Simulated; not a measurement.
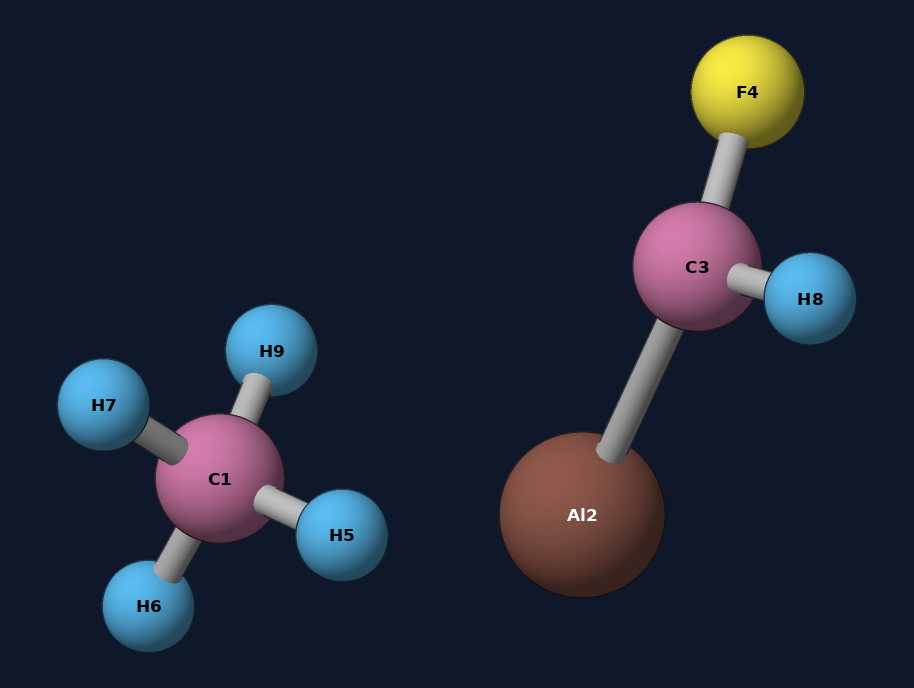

The questions are on Mulliken charges. Charge +1, singlet. The computed structure is the end point of a PBE0-D4/def2-TZVP optimisation. No frequency run is at hand to confirm it as a minimum. Properties computed with RKS PBE0-D4/def2-TZVP.

Which atom carries the highest charge (most positive or least negative)?

Answer. Al2 (0.48 e).

And the lowest?

Answer. C1 (−0.53 e).

Give the Mulliken charges atom by atom.

```
atom  value (e)
  C1      −0.53
 Al2       0.48
  C3       0.06
  F4      −0.01
  H5       0.18
  H6       0.21
  H7       0.23
  H8       0.19
  H9       0.18
```

Mulliken values depend strongly on the basis set and can even reverse the polarity of a bond.

Timing: the PBE0-D4/def2-TZVP run behind this (9 atoms in its input) took 39 s of wall time on 2 threads of Arm Neoverse V2. The host was shared, and the program was a development build.
